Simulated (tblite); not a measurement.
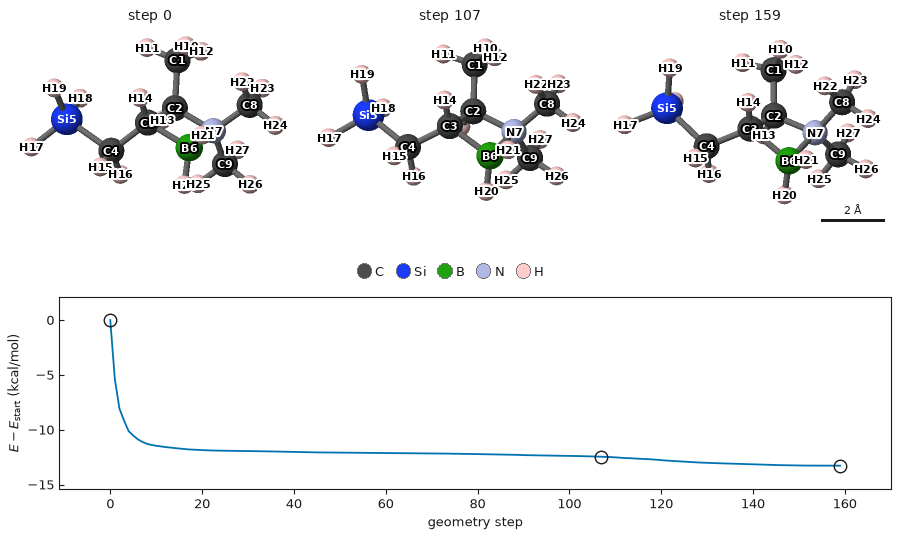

Frames of a relaxation of C6H18BNSi, marked on the history of the run. A ball-and-stick model, seen face on.

Method: GFN2-xTB geometry optimisation, gas phase in tblite 0.8.0. 

Q: What happens along the run?

A: After 159 geometry steps the energy has fallen by 13.3 kcal/mol. H17 moves most after the best rigid fit: 0.96 Å. Largest moves by element: H 0.96 Å, C 0.53 Å, B 0.43 Å, Si 0.39 Å, N 0.09 Å. Among the contacts that change: B6–N7 1.549 → 1.664 Å, C2–H13 1.132 → 1.094 Å, N7–C9 1.484 → 1.454 Å, C1–H12 1.120 → 1.090 Å. Among the angles between lasting bonds that change: C3–B6–H21 111.6° → 119.2°, C1–C2–C3 112.7° → 119.5°, B6–N7–C9 112.5° → 118.7°. Among other motions, torsion angles change about C2–N7 by about 25°, C2–C3 by about 20°. From step 0 to 107: H19 moves most (0.68 Å), energy −12.5 kcal/mol. From step 107 to 159: H17 moves most (0.65 Å), energy −0.82 kcal/mol.

| step | E − E(0), kcal/mol |
| --- | --- |
| 0 | 0.00 |
| 1 | -5.39 |
| 2 | -8.07 |
| 3 | -9.16 |
| 4 | -10.12 |
| 5 | -10.52 |
| 6 | -10.86 |
| 7 | -11.10 |
| 8 | -11.28 |
| 9 | -11.38 |
| 10 | -11.45 |
| 18 | -11.81 |
| 26 | -11.91 |
| 34 | -11.97 |
| 41 | -12.03 |
| 49 | -12.08 |
| 57 | -12.11 |
| 65 | -12.14 |
| 73 | -12.17 |
| 81 | -12.22 |
| 88 | -12.27 |
| 96 | -12.35 |
| 104 | -12.42 |
| 112 | -12.58 |
| 120 | -12.77 |
| 128 | -12.98 |
| 135 | -13.08 |
| 143 | -13.19 |
| 151 | -13.26 |
| 159 | -13.27 |

Time and hardware: the GFN2-xTB geometry optimisation behind this (27 atoms in its input) took 2.9 s of wall time on one thread of Arm Neoverse N1, with a peak memory of 0.18 GiB. The host was shared with other jobs, which can slow a run.
